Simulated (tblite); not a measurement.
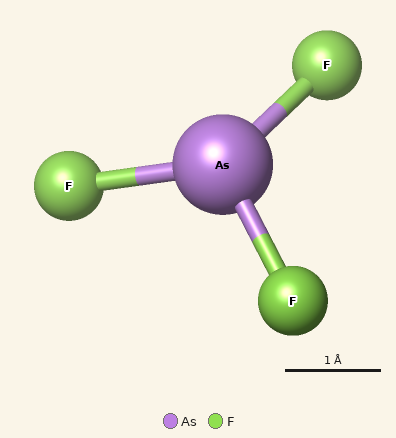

**Figure 1.** The starting structure (ball-and-stick view, seen at a tilt). Bond lengths as drawn: As–F 1.76 to 1.77 Å.

# AsF$_{3}$ (charge +1): geometry relaxation

AsF$_{3}$, charge +1, multiplicity 2, computed with GFN2-xTB geometry optimisation, gas phase (tblite 0.8.0).

### Input
```
{"job": {"kind": "relax", "xc": "GFN2-xTB", "basis": "xTB"}, "charge": 1, "multiplicity": 2}
As    -0.087351     0.500558     0.618623
F      0.528059     1.979005    -0.144138
F      1.114307    -0.699620     1.086818
F     -1.582154    -0.150459    -0.056598
```

The first line tells a small driver script what to run in tblite; the rest is the geometry in Å.

Machine: 1 CPU thread, shared host.

Command:
```bash
OMP_NUM_THREADS=1 python <driver script> task.json out
```

### What the program printed
```
step      E/eV     max force
  0    -434.22277    2.146
  1    -434.32570    1.885
  2    -434.72431    1.028
  3    -434.91194    1.108
  4    -434.97132    1.032
  5    -435.07137    0.286
  6    -435.07807    0.076
  7    -435.07841    0.023
  8    -435.07843    0.022
  9    -435.07848    0.021
 10    -435.07850    0.022
 11    -435.07853    0.024
 12    -435.07855    0.017
 13    -435.07856    0.006
```

### Trajectory as extended XYZ (Å, eV, eV/Å), 14 frames, from step=0 to step=13
```
4
Properties=species:S:1:pos:R:3:forces:R:3 step=0 energy=-434.22277
As   -0.0874    0.5006    0.6186   -0.6820   0.7590   1.8880
F     0.5281    1.9790   -0.1441    0.0240  -0.8760  -0.4580
F     1.1143   -0.6996    1.0868   -0.1900   0.1580  -0.9410
F    -1.5822   -0.1505   -0.0566    0.8480  -0.0410  -0.4890
4
Properties=species:S:1:pos:R:3:forces:R:3 step=1 energy=-434.32570
As   -0.0971    0.5114    0.6456   -0.5970   0.6640   1.6610
F     0.5284    1.9665   -0.1507   -0.0260  -0.9200  -0.3620
F     1.1116   -0.6974    1.0734   -0.2700   0.2420  -0.9000
F    -1.5700   -0.1510   -0.0636    0.8930   0.0140  -0.3990
4
Properties=species:S:1:pos:R:3:forces:R:3 step=2 energy=-434.72431
As   -0.1446    0.5643    0.7777   -0.1480   0.1610   0.4440
F     0.5267    1.8946   -0.1798   -0.2440  -0.9930   0.1080
F     1.0910   -0.6790    1.0024   -0.5810   0.5770  -0.6050
F    -1.5003   -0.1504   -0.0956    0.9730   0.2540   0.0530
4
Properties=species:S:1:pos:R:3:forces:R:3 step=3 energy=-434.91194
As   -0.1919    0.6169    0.9100    0.3260  -0.3740  -0.8840
F     0.5198    1.8061   -0.2044   -0.4080  -0.8520   0.5590
F     1.0592   -0.6493    0.9233   -0.7630   0.7850  -0.1730
F    -1.4142   -0.1442   -0.1241    0.8450   0.4410   0.4990
4
Properties=species:S:1:pos:R:3:forces:R:3 step=4 energy=-434.97132
As   -0.1979    0.6233    0.9268    0.3360  -0.3790  -0.8990
F     0.5131    1.7761   -0.2025   -0.3590  -0.6900   0.5210
F     1.0425   -0.6328    0.9041   -0.6550   0.6810  -0.0880
F    -1.3849   -0.1371   -0.1237    0.6780   0.3880   0.4660
4
Properties=species:S:1:pos:R:3:forces:R:3 step=5 energy=-435.07137
As   -0.1998    0.6250    0.9343   -0.0170   0.0450   0.1550
F     0.4854    1.6840   -0.1801    0.0860   0.1910  -0.1040
F     0.9821   -0.5717    0.8574    0.1740  -0.1440   0.0700
F    -1.2948   -0.1078   -0.1070   -0.2430  -0.0920  -0.1210
4
Properties=species:S:1:pos:R:3:forces:R:3 step=6 energy=-435.07807
As   -0.1965    0.6216    0.9258    0.0410  -0.0350  -0.0530
F     0.4918    1.7089   -0.1837   -0.0230  -0.0560   0.0370
F     0.9972   -0.5864    0.8720   -0.0360   0.0620   0.0000
F    -1.3197   -0.1146   -0.1094    0.0180   0.0280   0.0150
4
Properties=species:S:1:pos:R:3:forces:R:3 step=7 energy=-435.07841
As   -0.1960    0.6212    0.9253    0.0130  -0.0090   0.0050
F     0.4908    1.7057   -0.1826   -0.0010  -0.0170   0.0040
F     0.9951   -0.5840    0.8708    0.0060   0.0200   0.0020
F    -1.3171   -0.1134   -0.1088   -0.0180   0.0070  -0.0120
4
Properties=species:S:1:pos:R:3:forces:R:3 step=8 energy=-435.07843
As   -0.1958    0.6211    0.9254    0.0050  -0.0070   0.0080
F     0.4907    1.7052   -0.1825    0.0010  -0.0120   0.0010
F     0.9951   -0.5835    0.8707    0.0110   0.0130   0.0020
F    -1.3171   -0.1132   -0.1090   -0.0180   0.0060  -0.0110
4
Properties=species:S:1:pos:R:3:forces:R:3 step=9 energy=-435.07848
As   -0.1952    0.6205    0.9259   -0.0150  -0.0020   0.0040
F     0.4906    1.7039   -0.1822    0.0050  -0.0050  -0.0020
F     0.9955   -0.5822    0.8707    0.0210   0.0000   0.0020
F    -1.3180   -0.1127   -0.1097   -0.0100   0.0070  -0.0040
4
Properties=species:S:1:pos:R:3:forces:R:3 step=10 energy=-435.07850
As   -0.1951    0.6201    0.9261   -0.0220  -0.0010  -0.0010
F     0.4907    1.7032   -0.1821    0.0050  -0.0040  -0.0020
F     0.9962   -0.5816    0.8709    0.0210  -0.0040   0.0010
F    -1.3189   -0.1123   -0.1101   -0.0030   0.0090   0.0020
4
Properties=species:S:1:pos:R:3:forces:R:3 step=11 energy=-435.07853
As   -0.1954    0.6195    0.9263   -0.0220  -0.0010  -0.0080
F     0.4909    1.7023   -0.1820    0.0030  -0.0030   0.0000
F     0.9976   -0.5808    0.8712    0.0140  -0.0050   0.0000
F    -1.3203   -0.1116   -0.1108    0.0050   0.0090   0.0080
4
Properties=species:S:1:pos:R:3:forces:R:3 step=12 energy=-435.07855
As   -0.1959    0.6191    0.9263   -0.0140  -0.0010  -0.0090
F     0.4911    1.7015   -0.1819    0.0010  -0.0030   0.0020
F     0.9989   -0.5802    0.8714    0.0060  -0.0030  -0.0010
F    -1.3212   -0.1109   -0.1111    0.0080   0.0060   0.0080
4
Properties=species:S:1:pos:R:3:forces:R:3 step=13 energy=-435.07856
As   -0.1965    0.6188    0.9261   -0.0040  -0.0010  -0.0040
F     0.4912    1.7011   -0.1818    0.0000  -0.0010   0.0010
F     0.9996   -0.5800    0.8714    0.0000   0.0000   0.0000
F    -1.3214   -0.1104   -0.1110    0.0040   0.0020   0.0040
```

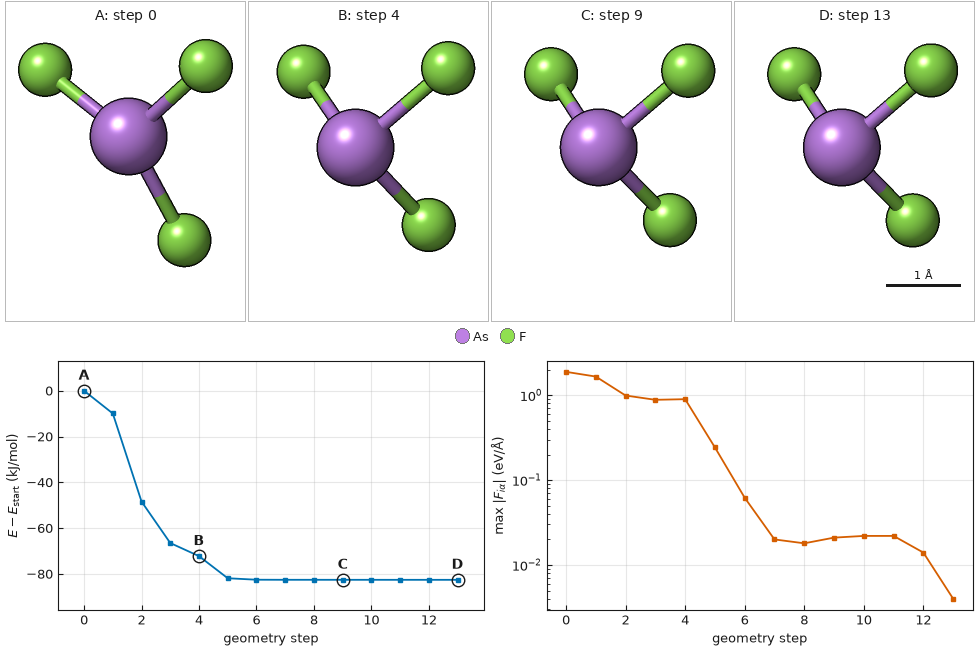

**Figure 2.** Frames of the relaxation (ball-and-stick view, seen at a tilt) above the curves, on which the letters mark them (steps are counted from 0).

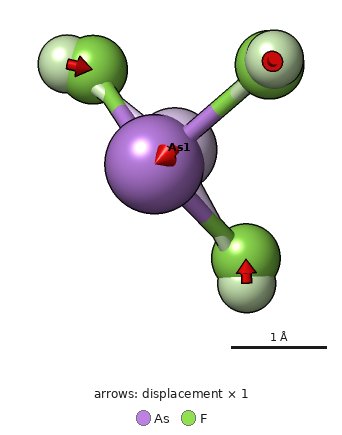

**Figure 3.** Start (faint) and end (solid) with the displacements as red arrows, at true length (ball-and-stick view, seen at a tilt). The two geometries are laid on each other by the best rigid fit. Over 13 geometry steps the energy falls by 82.6 kJ/mol. Largest force component: 1.9 eV/Å at the start, 0.004 eV/Å at the end. The atom that moves furthest after the best rigid fit is As1 (0.35 Å). Largest moves by element: As 0.35 Å, F 0.28 Å. Among the contacts that change: As1–F2 1.774 → 1.695 Å, As1–F3 1.762 → 1.694 Å. Among the angles that change: F2–As1–F3 116.4° → 98.3°, F3–As1–F4 115.3° → 98.3°. (Atoms are counted from 1 in the order of the input.)

### Key numbers

- outcome: converged
- total energy: −435.0786 eV
- peak memory: 0.19 GiB

The GFN2-xTB geometry optimisation behind this (4 atoms in its input) took 0.21 s (wall time) on one thread of Intel Xeon 6975P-C. The machine was shared, so the time is rough.
